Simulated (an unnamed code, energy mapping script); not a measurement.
## Spin model of RbCrBr3 in a distorted perovskite structure from collinear orders (octahedra turned by 9°)

Aim: the exchange couplings of RbCrBr3 in a distorted perovskite structure from the energies of a few collinear orders, and the ordering temperature that they give.

Calculated with the unnamed code; PBEsol with U = 3.32 eV on Cr d, ortho-atomic projectors; plane waves, U on orthogonalised atomic orbitals unless named otherwise, collinear spin, no spin–orbit coupling.

### 1. Set-up

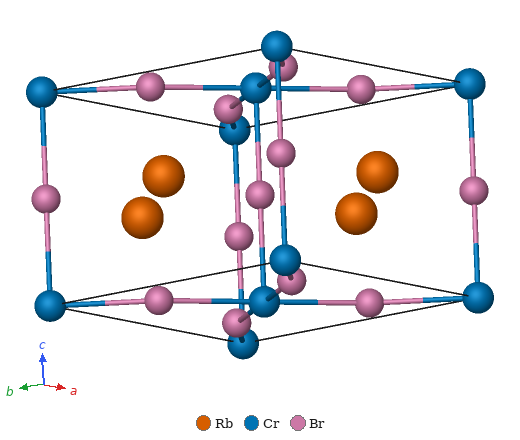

Start, viewed from a free direction; rubidium orange, chromium blue, bromine pink. Some periodic images of atoms are drawn too.

This cell was built for the study (perovskite prototype, lattice guessed from radii), not taken from an experiment; the compound need not form in this structure.

The parent cell was relaxed beforehand in the unnamed code under PBEsol with U = 3.15 eV on Cr d, ortho-atomic projectors, from parallel moments.

This cell differs from the relaxed one by: octahedra turned by 9°. The bonds from the magnetic cation to the anions keep their length, so the cell shrinks in the plane.

A Hubbard U penalises fractional filling of the shell. It raises the cost of virtual hops to the neighbours, so couplings that rest on such hops usually weaken.

### 2. A run to fix the orbital filling

A corrected shell can settle in several orbital fillings. One parallel run, with an occupation width a fifth wider than the orders use, therefore is to supply the occupation matrices. All orders start from them.

input.yaml

```yaml
crystal:
  lattice:
    - [5.1849587075, 5.1849587075, 0.0]
    - [-5.1849587075, 5.1849587075, 0.0]
    - [0.0, 0.0, 5.24958987]
  atoms:
    - { symbol: Rb, position: [0.0, 0.5, 0.5] }
    - { symbol: Rb, position: [0.5, 0.0, 0.5] }
    - { symbol: Cr, position: [0.0, 0.0, 0.0], spin: 3.0 }
    - { symbol: Cr, position: [0.5, 0.5, 0.0], spin: 3.0 }
    - { symbol: Br, position: [0.0, 0.0, 0.5] }
    - { symbol: Br, position: [0.5, 0.5, 0.5] }
    - { symbol: Br, position: [0.28959611, 0.21040389, 0.0] }
    - { symbol: Br, position: [0.71040389, 0.78959611, 0.0] }
    - { symbol: Br, position: [0.21040389, 0.71040389, 0.0] }
    - { symbol: Br, position: [0.78959611, 0.28959611, 0.0] }
magnetization:
  spin_polarized: true
kpoints:
  mp_grid: { grid: [5, 5, 7] }
hamiltonian:
  xc: pbesol
  hubbard:
    sites: [{ species: Cr, l: d, u_eff: 3.32 }]
    projectors: ortho-atomic
scf:
  occupations: { method: fermi_dirac, width: 0.06 }
output:
  eigenvalues: true
```

Run with:

```sh
$ dft run input.yaml --threads 4 --pin off --max-ram 8192MiB --backend cpu --events-out ev --progress --plain --runs-dir out
```

Numbers of over 12 decimals in the logs are rounded to 6 here.

The log of the run:

```text
Engine: dft, aarch64-unknown-linux-gnu
Pseudopotentials: kind: paw
Pseudopotential: Rb, paw, valence charge 9, recommended cutoff 420 eV (normal), Rb.paw
Pseudopotential: Cr, paw, valence charge 14, recommended cutoff 420 eV (normal), Cr.paw
Pseudopotential: Br, paw, valence charge 7, recommended cutoff 420 eV (normal), Br.paw
Functional definition: PBEsol
  exchange = pbesol_x
  correlation = pbesol_c
Crystal: 10 atoms, lattice volume = 282.258 Å³
Basis set: ecut = 420 eV, 5537 PW (Γ)
Bands: 57, of which v1, the nominal top of the filled ones, is band 44 counted from 1 (43 counted from 0)
Symmetry: 16 space group operations
Space group: P4/mbm (ITA 127), of the structure as read, at distance tolerance 6.6e-5 Å
Magnetic group: BNS 127.387 (UNI 1047), of the structure as read, at distance tolerance 6.6e-5 Å
k-points: 24 of 175
Non-local potential: Rb, projectors of the file, l = 0: 3, l = 1: 2, l = 2: 2
Non-local potential: Cr, projectors of the file, l = 0: 3, l = 1: 2, l = 2: 3, l = 3: 1
Non-local potential: Br, projectors of the file, l = 0: 2, l = 1: 2, l = 2: 2
PAW form: soft (Blöchl's): semilocal exchange-correlation on the pseudo side does not see the compensation charge
PAW frozen core: Rb, regenerated for the run's functional, and the local potential with it (the file was generated under x = pbe(κ = 0.804, μ = 0.219515), c = pbe(β = 0.066725))
PAW frozen core: Cr, regenerated for the run's functional, and the local potential with it (the file was generated under x = pbe(κ = 0.804, μ = 0.219515), c = pbe(β = 0.066725))
PAW frozen core: Br, regenerated for the run's functional, and the local potential with it (the file was generated under x = pbe(κ = 0.804, μ = 0.219515), c = pbe(β = 0.066725))
PAW one-centre angular grid: Rb, 110 points (default); XC on 64 Gauss nodes
PAW one-centre angular grid: Cr, 590 points (default); XC on 64 Gauss nodes
PAW one-centre angular grid: Br, 110 points (default); XC on 64 Gauss nodes
Initial density: superposition of atomic densities (chi_scale 0.1, normalization cell, long waves kept (reshape's long-wave potential 0.00 eV rms))
Starting moments: Σ|m| = 6 μB on 2 of 10 sites
Initial wavefunctions: pseudopotential atomic-orbital guess
Functional: x = pbesol(κ = 0.804, μ = 0.123457), c = pbesol(β = 0.046)
SCF iter   1: F=—  HF=-29559.504945 eV  |F-HF|=—  |Δ(HF+E_count)|=         —  Δρ=4.12e-2 (↑4.12e-2 ↓1.97e-2)  dr2=6.65e0  dr2_m=1.65e0  M=8.000 μB ∫|m|=8.732 μB  β_m=1.00  ethr=3.10e-3  ⟨swp⟩=10.1  Hψ=13076  notcnv=0  defer=16
preconditioner: auto → Kerker (q_TF=auto, 2.247 Å⁻¹)  [metal: Δε(μ)=0.037 eV  Ē_g=10.141 eV  σ=0.060 eV  W_gap=0.15  n_scr=46 (ndim 8)  ℏωp=18.2 eV  f_vac=0.000  D(μ)=1.99/eV (n_scr^D=4)]
[...]
SCF iter  15: F=—  HF=-29559.095698 eV  |F-HF|=—  |Δ(HF+E_count)|=   1.31e-7  Δρ=4.15e-6 (↑4.15e-6 ↓3.73e-6)  dr2=3.53e-7  dr2_m=7.12e-9  M=8.000 μB ∫|m|=8.898 μB  β_m=0.85  ethr=2.77e-9  ⟨swp⟩=2.0  Hψ=3188  notcnv=0  defer=205
SCF iter  16: F=-29559.095698 eV  HF=-29559.095698 eV  |F-HF|=7.71e-9  |Δ(HF+E_count)|=   5.20e-8  Δρ=1.82e-6 (↑1.82e-6 ↓1.37e-6)  dr2=6.27e-8  dr2_m=1.20e-9  M=8.000 μB ∫|m|=8.898 μB  ethr=1.14e-10  ⟨swp⟩=12.7  Hψ=11349  notcnv=0
SCF 1 converged in 16 iterations: F = -29559.095698 eV  dr2 = 6.27e-8
[...]
Symmetry: 8 space group operations
k-points: 36 of 175
[...]
Starting moments: Σ|m| = 6 μB on 2 of 10 sites; this step starts from the density that it was given
[...]
spin=Collinear: Kerker preconditioning applied to the charge; magnetization (m = ρ↑ − ρ↓) channel mixes plain (no charge-response kernel on spin).
[...]
an SCF along what the orbitals of the run's state read of its open shells (or to have them read: on a GPU, or by another smearing), with 8 of the crystal's symmetry operations given up (36 k-points in place of 24), reached no lower state that the run goes on to. This is no proof of a minimum
SCF converged after 16 iterations
Magnetization: 8.0000 μB (48.0000 up, 40.0000 down)
Absolute magnetization: 8.8839 μB (∫|ρ↑−ρ↓|, with the PAW one-centre terms)
Spin contamination: 0.2568 ħ² per cell (⟨S²⟩ above its minimum at these occupations)
Per-site moments (μB) at R_I (Å): [(0.00228645, 1.407956), (0.00228645, 1.407956), (3.715021, 1.082728), (3.715021, 1.082728), (-0.054308, 1.082728), (-0.054308, 1.082728), (-0.058909, 1.082728), (-0.058909, 1.082728), (-0.058909, 1.082728), (-0.058909, 1.082728)]
Free energy (F): -29559.095698 eV
Harris-Foulkes:  -29559.095698 eV  (|F-HF|=7.71e-9)
Internal energy: -29559.074633 eV  (E = F + TS)
E sigma→0 (E₀):  -29559.085165 eV
Entropy (-TS):   -0.021065 eV (-2.107 meV/atom)
Fermi energy:    5.205051 eV
--- Per-component energies (eV) ---
  E_band       = -848.730887
  E_kinetic    = 1873.091370
  E_local      = -7084.230998  (includes V_loc(G=0)·N_el)
  E_nonlocal   = 948.800579
  E_hartree    = 2655.785691
  E_xc         = -2102.653440
  E_vxc        = -1247.601986  (∫ρ·V_xc dr)
  E_hubbard    = 2.440415  (on-site DFT+U / exact-exchange correction)
  E_vhub       = -10.889071  (the Hubbard potential's part of the band-sum identity)
  E_paw        = -20701.378682  (= ΣΔE_a)
  E_vpaw       = -639.475110  (= ΣTr[D̂ρ^β])
  E_aug_tail   = 0.000678  (compensation charges beyond the density's cutoff)
  E_ewald      = -5152.051207
  E_core_change = 1.120962  (= ΣΔE_core)
  E_smearing   = -0.021065  (= −TS)
  E_closure    = -0.000000  (closes the sum)
  Σ components = -29559.095698   (vs F -29559.095698, Δ=0.00e0)
--- Band table (eV; the first three rows and the last of 48) ---
  k-point 0 ↑: bands = [... 40 lower, 3.5429, 3.5561, 3.5879, 3.5879, 3.8277, 3.8277, 4.1359, 4.1855, ... 9 higher]
  k-point 1 ↑: bands = [... 40 lower, 3.4616, 3.5730, 3.6156, 3.6156, 3.8415, 3.8415, 4.1905, 4.5542, ... 9 higher]
  k-point 2 ↑: bands = [... 40 lower, 3.5123, 3.6102, 3.7603, 3.7603, 3.8685, 3.8685, 4.2036, 4.9554, ... 9 higher]
  k-point 23 ↓: bands = [... 40 lower, 8.8697, 8.9794, 9.5068, 9.5284, 9.5374, 9.5752, 9.7057, 9.7715, ... 9 higher]
Occupation matrices written to <dir>
```

Wall time 80 s (4 threads of Arm Neoverse V2, shared host); peak memory 2.7 GiB; 5.2 min of CPU time.

The column dr2 measures how far the density is from self-consistency, as an energy; F and HF (Harris–Foulkes) agree once it is small.

This step gave:

```
final state                       : ferromagnetic
electrons in the corrected shells : 4.750, 4.750 e
largest moment                    : 3.715 μB
```

### 3. Parallel start in cell A (10 atoms)

Each cell gets its own parallel run on the same mesh, so that most of the mesh error cancels in the differences.

This run holds the same structure in another cell (a 7.333 → 5.250 Å, c 5.250 → 7.333 Å).

input.yaml

```yaml
crystal:
  lattice:
    - [0.0, 0.0, 5.24958987]
    - [5.1849587075, 5.1849587075, 0.0]
    - [-5.1849587075, 5.1849587075, 0.0]
  atoms:
    - { symbol: Rb, position: [0.5, 0.0, 0.5] }
    - { symbol: Rb, position: [0.5, 0.5, 0.0] }
    - { symbol: Cr, position: [0.0, 0.0, 0.0], spin: 3.0 }
    - { symbol: Cr, position: [0.0, 0.5, 0.5], spin: 3.0 }
    - { symbol: Br, position: [0.5, 0.0, 0.0] }
    - { symbol: Br, position: [0.5, 0.5, 0.5] }
    - { symbol: Br, position: [0.0, 0.28959611, 0.21040389] }
    - { symbol: Br, position: [0.0, 0.71040389, 0.78959611] }
    - { symbol: Br, position: [0.0, 0.21040389, 0.71040389] }
    - { symbol: Br, position: [0.0, 0.78959611, 0.28959611] }
magnetization:
  spin_polarized: true
kpoints:
  mp_grid: { grid: [7, 5, 5] }
hamiltonian:
  xc: pbesol
  hubbard:
    sites:
      - { species: Cr, l: d, u_eff: 3.32 }
      - { site: 2, l: d, u_eff: 3.32, starting_ns: [{ spin: up, occupation_matrix: cr3_major }, { spin: down, occupation_matrix: cr3_minor }] }
      - { site: 3, l: d, u_eff: 3.32, starting_ns: [{ spin: up, occupation_matrix: cr4_major }, { spin: down, occupation_matrix: cr4_minor }] }
    projectors: ortho-atomic
    occupation_matrices:
      cr3_major:
        matrix:
          - [0.714, 0.0, 0.0, 0.0, 0.0]
          - [0.0, 0.994, 0.0, 0.0, 0.0]
          - [0.0, 0.0, 0.994, 0.0, 0.0]
          - [0.0, 0.0, 0.0, 0.744, 0.087]
          - [0.0, 0.0, 0.0, 0.087, 0.963]
      cr3_minor:
        matrix:
          - [0.113, 0.0, 0.0, 0.0, 0.0]
          - [0.0, 0.038, 0.0, 0.0, 0.0]
          - [0.0, 0.0, 0.038, 0.0, 0.0]
          - [0.0, 0.0, 0.0, 0.109, -0.02]
          - [0.0, 0.0, 0.0, -0.02, 0.042]
      cr4_major:
        matrix:
          - [0.714, 0.0, 0.0, 0.0, 0.0]
          - [0.0, 0.994, 0.0, 0.0, 0.0]
          - [0.0, 0.0, 0.994, 0.0, 0.0]
          - [0.0, 0.0, 0.0, 0.744, -0.087]
          - [0.0, 0.0, 0.0, -0.087, 0.963]
      cr4_minor:
        matrix:
          - [0.113, 0.0, 0.0, 0.0, 0.0]
          - [0.0, 0.038, 0.0, 0.0, 0.0]
          - [0.0, 0.0, 0.038, 0.0, 0.0]
          - [0.0, 0.0, 0.0, 0.109, 0.02]
          - [0.0, 0.0, 0.0, 0.02, 0.042]
scf:
  occupations: { method: fermi_dirac, width: 0.05 }
output:
  eigenvalues: true
```

The log of the run:

```text
[...]
Crystal: 10 atoms, lattice volume = 282.258 Å³
Basis set: ecut = 420 eV, 5537 PW (Γ)
Bands: 57, of which v1, the nominal top of the filled ones, is band 44 counted from 1 (43 counted from 0)
Symmetry: 16 space group operations
[...]
k-points: 24 of 175
[...]
Starting moments: Σ|m| = 6 μB on 2 of 10 sites
[...]
SCF iter   1: F=—  HF=-29560.056656 eV  |F-HF|=—  |Δ(HF+E_count)|=         —  Δρ=3.94e-2 (↑3.94e-2 ↓2.05e-2)  dr2=5.86e0  dr2_m=1.64e0  M=8.000 μB ∫|m|=8.725 μB  β_m=1.00  ethr=3.10e-3  ⟨swp⟩=10.4  Hψ=13164  notcnv=0  defer=15
[...]
SCF iter   8: F=—  HF=-29559.082865 eV  |F-HF|=—  |Δ(HF+E_count)|=   9.79e-3  Δρ=2.85e-4 (↑2.85e-4 ↓2.66e-4)  dr2=7.24e-4  dr2_m=1.74e-6  M=8.000 μB ∫|m|=8.893 μB  β_m=0.30  ethr=3.45e-6  ⟨swp⟩=2.0  Hψ=4196  notcnv=0  defer=216
[...]
spin-set hold released at iteration 8 (site moments contracting): the magnetisation degrees of freedom join the quasi-Newton model from the next iteration; the mixer history was flushed
SCF iter   9: F=—  HF=-29559.087762 eV  |F-HF|=—  |Δ(HF+E_count)|=   4.90e-3  Δρ=2.06e-4 (↑2.05e-4 ↓2.06e-4)  dr2=4.71e-4  dr2_m=1.11e-6  M=8.000 μB ∫|m|=8.893 μB  β_m=0.65  ethr=8.22e-7  ⟨swp⟩=1.0  Hψ=2520  notcnv=0  defer=216
[...]
SCF iter  15: F=-29559.092405 eV  HF=-29559.092405 eV  |F-HF|=3.04e-8  |Δ(HF+E_count)|=   2.44e-8  Δρ=3.19e-6 (↑3.19e-6 ↓1.01e-6)  dr2=5.88e-8  dr2_m=4.39e-9  M=8.000 μB ∫|m|=8.898 μB  ethr=1.14e-10  ⟨swp⟩=12.8  Hψ=12145  notcnv=0
SCF 1 converged in 15 iterations: F = -29559.092405 eV  dr2 = 5.88e-8
[...]
SCF converged after 15 iterations
Magnetization: 8.0000 μB (48.0000 up, 40.0000 down)
Absolute magnetization: 8.8840 μB (∫|ρ↑−ρ↓|, with the PAW one-centre terms)
[...]
Per-site moments (μB) at R_I (Å): [(0.00228909, 1.407956), (0.00228909, 1.407956), (3.715060, 1.082728), (3.715060, 1.082728), (-0.054382, 1.082728), (-0.054382, 1.082728), (-0.058863, 1.082728), (-0.058863, 1.082728), (-0.058863, 1.082728), (-0.058863, 1.082728)]
Free energy (F): -29559.092405 eV
[...]
Internal energy: -29559.077052 eV  (E = F + TS)
E sigma→0 (E₀):  -29559.084729 eV
Entropy (-TS):   -0.015354 eV (-1.535 meV/atom)
Fermi energy:    5.204156 eV
[...]
--- Specified on-site occupations, and those of the state reported ---
  electrons in the specified blocks: 9.4980 specified, 9.5001 found
  site 3 (l=d) ↑: largest change of an orbital's occupation 0.0015; electrons 4.4090 specified, 4.4108 found; spectral distance 0.0013
[...]
site 3 (l=d) ↓: largest change of an orbital's occupation 0.0005; electrons 0.3400 specified, 0.3393 found; spectral distance 0.0009
[...]
--- Band table (eV; the first three rows and the last of 48) ---
  k-point 0 ↑: bands = [... 40 lower, 3.5428, 3.5563, 3.5880, 3.5880, 3.8274, 3.8274, 4.1382, 4.1829, ... 9 higher]
  k-point 1 ↑: bands = [... 40 lower, 3.3720, 3.5357, 3.5745, 3.6946, 3.7894, 3.8070, 4.1845, 4.2967, ... 9 higher]
  k-point 2 ↑: bands = [... 40 lower, 3.4670, 3.5578, 3.6220, 3.6419, 3.7021, 3.7507, 4.2353, 4.2734, ... 9 higher]
  k-point 23 ↓: bands = [... 40 lower, 8.8704, 8.9801, 9.5074, 9.5279, 9.5370, 9.5762, 9.7051, 9.7709, ... 9 higher]
Occupation matrices written to <dir>
```

Elapsed: 17 s, on 4 threads; peak memory 1.1 GiB.

Spin moment in the sphere by atom:

| atom | spin moment in the sphere (μB) |
| --- | --- |
| Rb1 | 0.00 |
| Rb2 | 0.00 |
| Cr3 | 3.72 |
| Cr4 | 3.72 |
| Br5 | -0.05 |
| Br6 | -0.05 |
| Br7 | -0.06 |
| Br8 | -0.06 |
| Br9 | -0.06 |
| Br10 | -0.06 |

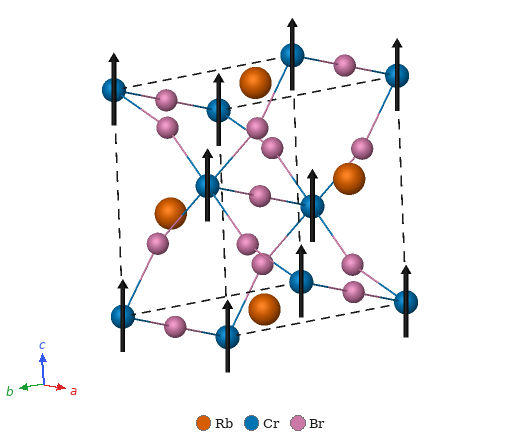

Spin moment in the sphere as arrows, the longest 3.72 μB. Up and down stand for the sign. Arrows give size and sign along the axis of quantisation, drawn up and down the page. Some periodic images of atoms are drawn too.

The run ends ferromagnetic.

(Part 1 of 2 ends here.)

[Logs and program files are shortened in this print: banners, set-up blocks, solver, clock and traceback lines can be left out without a mark of their own.]

[Logs are printed without paths, hosts, clocks, repeated set-up lines and the standing remarks that a program may print on its own settings, such as how far it seeks lower states.]

[Hosts, paths, dates, database ids (printed as entryN), source tags and the programs' standing remarks are cut or masked in the printed files.]

[Where a cell is said to come from a database of computed structures, the database is the Materials Project.]
